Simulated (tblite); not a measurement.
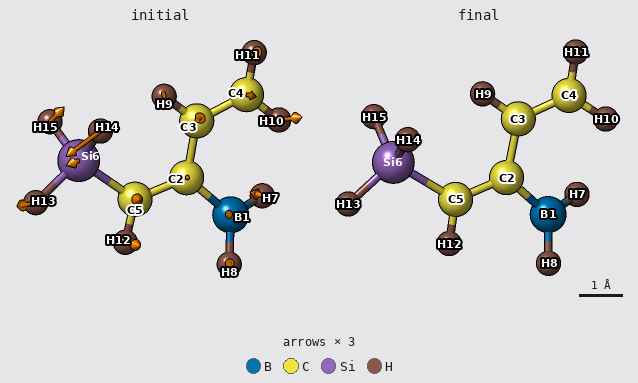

The structure of C4H9BSi before (left) and after (right) a relaxation, at one scale. The orange arrows give the displacements, magnified 3 times.

The picture is a ball-and-stick view, seen at a tilt.

Level of theory: GFN2-xTB geometry optimisation, gas phase in tblite. 

Question: Describe what moved and what it gained.

Answer: H14 moves most after the best rigid fit: 0.39 Å. By element the largest moves are H 0.39 Å, C 0.15 Å, Si 0.13 Å, B 0.08 Å. Some distances before and after: C5–Si6 1.828 → 1.884 Å, C4–H10 1.104 → 1.077 Å, B1–H7 1.197 → 1.170 Å, Si6–H13 1.490 → 1.465 Å. Among the angles between lasting bonds that change: C3–C4–H10 114.3° → 121.7°, H10–C4–H11 122.5° → 116.4°, C2–C3–H9 122.0° → 116.0°. After 76 geometry steps the energy has fallen by 26.6 kJ/mol.

The GFN2-xTB geometry optimisation behind this (15 atoms in its input) took 1.1 s on one thread of Intel Xeon at 2.7 GHz, with a peak memory of 0.18 GiB. The host was shared, so the time is rough.
